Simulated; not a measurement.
# C50 slab, KC50 slab: single point and relaxing the atoms, part 2 of 2

Aim: for C50 slab, KC50 slab, 7 runs in a chain (single point and relaxing the atoms).

DFT PBE+D3(BJ), scalar-relativistic, plane waves, PAW, and further levels as typed in the inputs.

## 7. Relaxing the atoms: PBE+D3(BJ)

input.yaml

```yaml
crystal:
  lattice:
    - [12.3, 0.0, 0.0]
    - [-6.15, 10.6521124665, 0.0]
    - [0.0, 0.0, 20.0]
  atoms:
    - { symbol: C, position: [0.0, 0.0, 0.5] }
    - { symbol: C, position: [0.0666666667, 0.1333333333, 0.5] }
    - { symbol: C, position: [0.0, 0.2, 0.5] }
    - { symbol: C, position: [0.0666666667, 0.3333333333, 0.5] }
    - { symbol: C, position: [0.0, 0.4, 0.5] }
    - { symbol: C, position: [0.0666666667, 0.5333333333, 0.5] }
    - { symbol: C, position: [0.0, 0.6, 0.5] }
    - { symbol: C, position: [0.0666666667, 0.7333333333, 0.5] }
    - { symbol: C, position: [0.0, 0.8, 0.5] }
    - { symbol: C, position: [0.0666666667, 0.9333333333, 0.5] }
    - { symbol: C, position: [0.2, 0.0, 0.5] }
    - { symbol: C, position: [0.2666666667, 0.1333333333, 0.5] }
    - { symbol: C, position: [0.2, 0.2, 0.5] }
    - { symbol: C, position: [0.2666666667, 0.3333333333, 0.5] }
    - { symbol: C, position: [0.2, 0.4, 0.5] }
    - { symbol: C, position: [0.2666666667, 0.5333333333, 0.5] }
    - { symbol: C, position: [0.2, 0.6, 0.5] }
    - { symbol: C, position: [0.2666666667, 0.7333333333, 0.5] }
    - { symbol: C, position: [0.2, 0.8, 0.5] }
    - { symbol: C, position: [0.2666666667, 0.9333333333, 0.5] }
    - { symbol: C, position: [0.4, 0.0, 0.5] }
    - { symbol: C, position: [0.4666666667, 0.1333333333, 0.5] }
    - { symbol: C, position: [0.4, 0.2, 0.5] }
    - { symbol: C, position: [0.4666666667, 0.3333333333, 0.5] }
    - { symbol: C, position: [0.4, 0.4, 0.5] }
    - { symbol: C, position: [0.4666666667, 0.5333333333, 0.5] }
    - { symbol: C, position: [0.4, 0.6, 0.5] }
    - { symbol: C, position: [0.4666666667, 0.7333333333, 0.5] }
    - { symbol: C, position: [0.4, 0.8, 0.5] }
    - { symbol: C, position: [0.4666666667, 0.9333333333, 0.5] }
    - { symbol: C, position: [0.6, 0.0, 0.5] }
    - { symbol: C, position: [0.6666666667, 0.1333333333, 0.5] }
    - { symbol: C, position: [0.6, 0.2, 0.5] }
    - { symbol: C, position: [0.6666666667, 0.3333333333, 0.5] }
    - { symbol: C, position: [0.6, 0.4, 0.5] }
    - { symbol: C, position: [0.6666666667, 0.5333333333, 0.5] }
    - { symbol: C, position: [0.6, 0.6, 0.5] }
    - { symbol: C, position: [0.6666666667, 0.7333333333, 0.5] }
    - { symbol: C, position: [0.6, 0.8, 0.5] }
    - { symbol: C, position: [0.6666666667, 0.9333333333, 0.5] }
    - { symbol: C, position: [0.8, 0.0, 0.5] }
    - { symbol: C, position: [0.8666666667, 0.1333333333, 0.5] }
    - { symbol: C, position: [0.8, 0.2, 0.5] }
    - { symbol: C, position: [0.8666666667, 0.3333333333, 0.5] }
    - { symbol: C, position: [0.8, 0.4, 0.5] }
    - { symbol: C, position: [0.8666666667, 0.5333333333, 0.5] }
    - { symbol: C, position: [0.8, 0.6, 0.5] }
    - { symbol: C, position: [0.8666666667, 0.7333333333, 0.5] }
    - { symbol: C, position: [0.8, 0.8, 0.5] }
    - { symbol: C, position: [0.8666666667, 0.9333333333, 0.5] }
    - { symbol: K, position: [0.2333333333, 0.2666666667, 0.6325] }
scf:
  occupations: { method: gaussian, width: 0.05 }
output:
  forces: true
hamiltonian:
  xc: pbe
  dispersion: d3bj
kpoints:
  mp_grid: { grid: [3, 3, 1] }
efield:
  axis: 3
  dipole_correction: true
relax:
  f_tol: 0.005
  max_steps: 80
  constraints: [{ sites: [0] }, { site: 50, fix: xy }]
  escape_saddle: false
```

Launch:

```sh
dft run input.yaml --threads 8 --pin off --max-ram 14336MiB --backend cpu --events-out ev --progress --plain --runs-dir out
```

Output, cut to the lines that bear on the results:

```text
Warning: crystal.symmetry: narrowed to the stabiliser of the relax constraints — unitary ops 4 → 1; lowered at sites 0, 10, 15, 25 (the operations that carried what is held of a site onto what its image site leaves free; the constrained walk keeps no symmetry that its constraints do not admit)
Warning: RAYON_NUM_THREADS=8 ignored (pool sized by the plan → 8); use --threads N
[...]
Pseudopotentials: kind: paw
Pseudopotential: C, paw, valence charge 4, recommended cutoff 420 eV (normal), C.paw
Pseudopotential: K, paw, valence charge 9, recommended cutoff 420 eV (normal), K.paw
Functional definition: PBE
[...]
Crystal: 51 atoms, lattice volume = 2620.420 Å³
Basis set: ecut = 420 eV, 51241 PW (Γ), exchange–correlation on 180×180×270 points (8 copies of the dense FFT grid, shifted against one another)
Bands: 156, of which v1, the nominal top of the filled ones, is band 105 counted from 1 (104 counted from 0)
Symmetry: 1 space group operations
k-points: 5 of 9 (time reversal used)
[...]
    - { symbol: C, position: [0.6669167542189536, 0.7337026458701492, 0.5015847393082004] }
    - { symbol: C, position: [0.6002372150958496, 0.8003380600023855, 0.5016349716506959] }
    - { symbol: C, position: [0.6667937536274859, 0.9335959726063097, 0.5017691298005996] }
    - { symbol: C, position: [0.8001084926755336, 0.00021473644314638578, 0.5012536562127238] }
    - { symbol: C, position: [0.8666455003753347, 0.13349837425732927, 0.5007718647506918] }
    - { symbol: C, position: [0.8000978210969477, 0.20033322114382043, 0.5014213021857125] }
    - { symbol: C, position: [0.8667278856752191, 0.33359218607872326, 0.5013977164889665] }
    - { symbol: C, position: [0.8002122354485336, 0.40031108282538974, 0.501700760850433] }
    - { symbol: C, position: [0.8668890863508877, 0.5336637467547842, 0.5017905681264676] }
    - { symbol: C, position: [0.8002808926601426, 0.6003272045126141, 0.5017504413250728] }
    - { symbol: C, position: [0.8668374256174918, 0.7335850680358004, 0.5016919711408159] }
    - { symbol: C, position: [0.8001568877572136, 0.8002186217849945, 0.5016414833753823] }
    - { symbol: C, position: [0.8667136049967006, 0.9335230521926479, 0.5011471231949356] }
    - { symbol: K, position: [0.23333333334901957, 0.2666666666509804, 0.6335675921236213] }
```

It took 62 s on 8 threads of Intel Xeon 6975P-C (Granite Rapids), shared host; peak memory 8.1 GiB.

Relaxation path:

| step | E - E(step 1) (eV/cell) | largest force component (eV/Å) |
| --- | --- | --- |
| 1 | 0.0000 | 0.3721 |
| 2 | -0.0292 | 0.0374 |
| 3 | -0.0309 | 0.0186 |
| 4 | -0.0317 | 0.0069 |
| 5 | -0.0318 | 0.0031 |

Step 1 is the start.

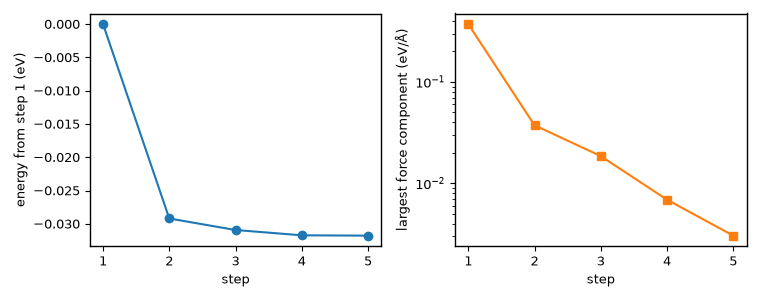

Energy and largest force along the relaxation.

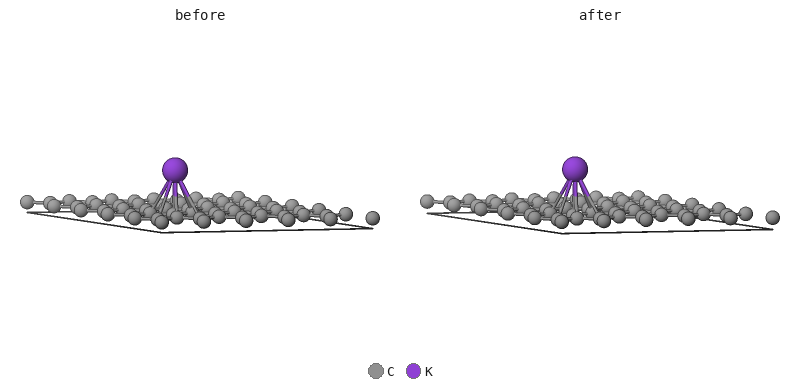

The structure before (left) and after (right) the relaxation, drawn at the same scale.

## 8. Single point: PBE

It takes the final geometry of step 7.

input.yaml

```yaml
crystal:
  lattice:
    - [12.3, 0.0, 0.0]
    - [-6.15, 10.6521124665, 0.0]
    - [0.0, 0.0, 20.0]
  atoms:
    - { symbol: C, position: [0.0, 0.0, 0.5] }
    - { symbol: C, position: [0.0665490617, 0.1333726051, 0.4982164699] }
    - { symbol: C, position: [-0.000157475, 0.2001911561, 0.4992756921] }
    - { symbol: C, position: [0.0666143103, 0.3337341333, 0.4992197101] }
    - { symbol: C, position: [0.0001094726, 0.4004262566, 0.5006957203] }
    - { symbol: C, position: [0.066857002, 0.5337106093, 0.5011460279] }
    - { symbol: C, position: [0.0001610038, 0.6003276576, 0.5017322152] }
    - { symbol: C, position: [0.0668628548, 0.7335854571, 0.5016509235] }
    - { symbol: C, position: [0.0001438117, 0.8001727408, 0.5013649531] }
    - { symbol: C, position: [0.0667571697, 0.9333991303, 0.5002684088] }
    - { symbol: C, position: [0.2001150039, 1.3866e-06, 0.4999110244] }
    - { symbol: C, position: [0.2669389198, 0.1333730955, 0.4981465532] }
    - { symbol: C, position: [0.2001184762, 0.2001245032, 0.4957805502] }
    - { symbol: C, position: [0.2669541387, 0.3337948609, 0.4957411796] }
    - { symbol: C, position: [0.20013694, 0.4005504446, 0.4981034524] }
    - { symbol: C, position: [0.2669621213, 0.5339223219, 0.499809811] }
    - { symbol: C, position: [0.2001537994, 0.6004011435, 0.5009863519] }
    - { symbol: C, position: [0.2669003447, 0.7337034288, 0.5015296108] }
    - { symbol: C, position: [0.2001763646, 0.8002195538, 0.5015632161] }
    - { symbol: C, position: [0.2669238622, 0.9335237912, 0.5010390381] }
    - { symbol: C, position: [0.4002210205, 0.0002154192, 0.501156535] }
    - { symbol: C, position: [0.4669674638, 0.1334983266, 0.5006869409] }
    - { symbol: C, position: [0.400462308, 0.2001911926, 0.499196405] }
    - { symbol: C, position: [0.4672334822, 0.3337340799, 0.4991755716] }
    - { symbol: C, position: [0.4005277152, 0.4005507517, 0.498082387] }
    - { symbol: C, position: [0.4670744032, 0.5339220383, 0.4998106317] }
    - { symbol: C, position: [0.400318736, 0.6005233084, 0.5001123117] }
    - { symbol: C, position: [0.4669322978, 0.7337507151, 0.5012573414] }
    - { symbol: C, position: [0.4002150878, 0.8003384048, 0.5015942571] }
    - { symbol: C, position: [0.466916489, 0.9335965354, 0.5017159903] }
    - { symbol: C, position: [0.6001869928, 0.0002607758, 0.5017962609] }
    - { symbol: C, position: [0.6668636747, 0.1336143112, 0.5017173369] }
    - { symbol: C, position: [0.6003490233, 0.2003327669, 0.5013797348] }
    - { symbol: C, position: [0.666978534, 0.3335924982, 0.5013746141] }
    - { symbol: C, position: [0.6004305029, 0.4004260244, 0.500672074] }
    - { symbol: C, position: [0.6669672047, 0.5337096801, 0.5011552568] }
    - { symbol: C, position: [0.6003607193, 0.6004003334, 0.5010082781] }
    - { symbol: C, position: [0.6669167542, 0.7337026459, 0.5015847393] }
    - { symbol: C, position: [0.6002372151, 0.80033806, 0.5016349717] }
    - { symbol: C, position: [0.6667937536, 0.9335959726, 0.5017691298] }
    - { symbol: C, position: [0.8001084927, 0.0002147364, 0.5012536562] }
    - { symbol: C, position: [0.8666455004, 0.1334983743, 0.5007718648] }
    - { symbol: C, position: [0.8000978211, 0.2003332211, 0.5014213022] }
    - { symbol: C, position: [0.8667278857, 0.3335921861, 0.5013977165] }
    - { symbol: C, position: [0.8002122354, 0.4003110828, 0.5017007609] }
    - { symbol: C, position: [0.8668890864, 0.5336637468, 0.5017905681] }
    - { symbol: C, position: [0.8002808927, 0.6003272045, 0.5017504413] }
    - { symbol: C, position: [0.8668374256, 0.733585068, 0.5016919711] }
    - { symbol: C, position: [0.8001568878, 0.8002186218, 0.5016414834] }
    - { symbol: C, position: [0.866713605, 0.9335230522, 0.5011471232] }
    - { symbol: K, position: [0.2333333333, 0.2666666667, 0.6335675921] }
scf:
  occupations: { method: gaussian, width: 0.05 }
output:
  forces: true
hamiltonian:
  xc: pbe
kpoints:
  mp_grid: { grid: [3, 3, 1] }
efield:
  axis: 3
  dipole_correction: true
```

Launch:

```sh
dft run input.yaml --threads 8 --pin off --max-ram 14336MiB --backend cpu --events-out ev --progress --plain --runs-dir out
```

Output, cut to the lines that bear on the results:

```text
Warning: RAYON_NUM_THREADS=8 ignored (pool sized by the plan → 8); use --threads N
[...]
[... 4 set-up lines as earlier in the session ...]
[...]
Crystal: 51 atoms, lattice volume = 2620.420 Å³
Basis set: ecut = 420 eV, 51241 PW (Γ), exchange–correlation on 180×180×270 points (8 copies of the dense FFT grid, shifted against one another)
Bands: 156, of which v1, the nominal top of the filled ones, is band 105 counted from 1 (104 counted from 0)
[... 1 set-up line as earlier in the session ...]
Space group: P1 (ITA 1), of the structure as read, at distance tolerance 1.4e-4 Å
k-points: 5 of 9 (time reversal used)
[...]
SCF converged after 14 iterations
Free energy (F): -14084.843193 eV
[...]
E sigma→0 (E₀):  -14084.828905 eV
Entropy (-TS):   -0.028575 eV (-0.560 meV/atom)
Fermi energy:    -0.536403 eV
Dipole field:    D = 0.081738 V/Å  (p = 1.183682 e·Å, saw-weighted, corrected)
Work function:   Φ+ = 1.6605 eV   Φ− = 3.2953 eV
Levels:          The Fermi level and band energies are counted from a zero that moves with the ramp; work functions are not
[...]
--- Forces (eV/Å), atoms counted from 1 ---
  atom   1  C     -0.00535539    -0.00009738    -0.00450902
  atom   2  C     -0.00860320    -0.00006791     0.01050627
  atom   3  C      0.00655395    -0.00275923     0.01886514
  atom   4  C      0.00598299     0.00254867     0.01887054
  atom   5  C     -0.00405809    -0.00448886    -0.00030354
  atom   6  C      0.00286093    -0.00404291    -0.00067901
  atom   7  C      0.00072518    -0.00014021    -0.00079169
  atom   8  C     -0.00062978     0.00048535    -0.00153972
[...]
```

Wall time 19 s (8 threads of Intel Xeon 6975P-C (Granite Rapids), shared host); peak memory 8.1 GiB.

## 9. Summary of results

The summary covers parts 1 to 2.

| step | system | level | energy above the lowest (eV) | gap on the mesh (eV) | time |
| --- | --- | --- | --- | --- | --- |
| 2 | C50 slab | PBE+D3(BJ) | n/a | n/a | 7.5 s |
| 3 | KC50 slab | PBE+D3(BJ) | 0.000 | n/a | 66 s |
| 4 | KC50 slab | PBE | 0.000 | n/a | 15 s |
| 5 | KC50 slab | LDA | n/a | n/a | 15 s |
| 6 | KC50 slab | r2SCAN+rVV10 | n/a | n/a | 96 s |
| 7 | KC50 slab | PBE+D3(BJ) | 0.081 | n/a | 62 s |
| 8 | KC50 slab | PBE | 0.071 | n/a | 19 s |

Energies compare only among runs of one formula, size, charge, level and basis; each such set counts from its lowest member.

The rows set the runs side by side; convergence of the settings was not tested in this session.
